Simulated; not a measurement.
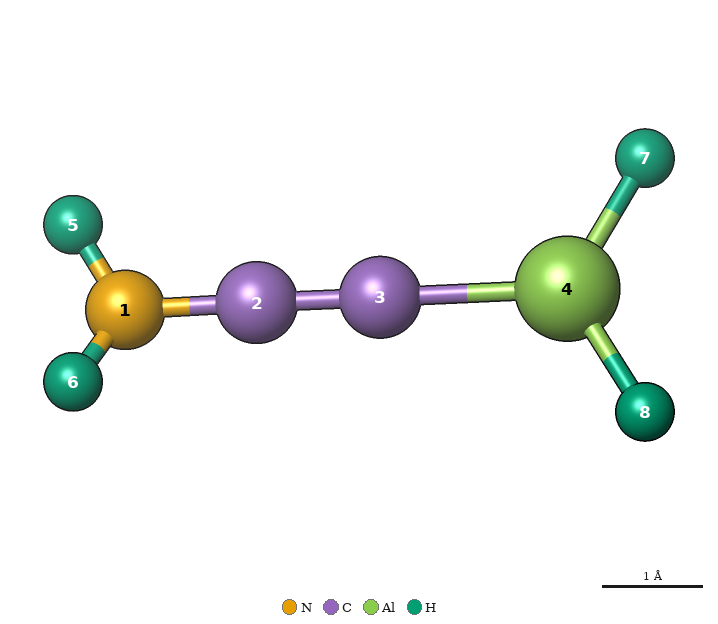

Orthographic view with a scale bar. Computed geometry: PBE-D4/def2-SVP optimisation. No frequency run is at hand to confirm it as a minimum.

Reconstruct the coordinates (Å) as seen: x to the right, y up, z towards the viewer, origin at the mean of the atomic positions.

```xyz
8
C2H4AlN
N   -2.21  -0.13  -0.29
C   -0.89  -0.06  -0.13
C    0.35   0.00  -0.01
Al   2.22   0.08   0.18
H   -2.74   0.72  -0.50
H   -2.74  -0.85   0.21
H    3.00   1.39  -0.30
H    3.00  -1.15   0.83
```

Time and hardware: a run of the calculation behind this (8 atoms in its input) needed 12 s on 2 threads of Arm Neoverse V1. The host was shared, and the program was a development build.
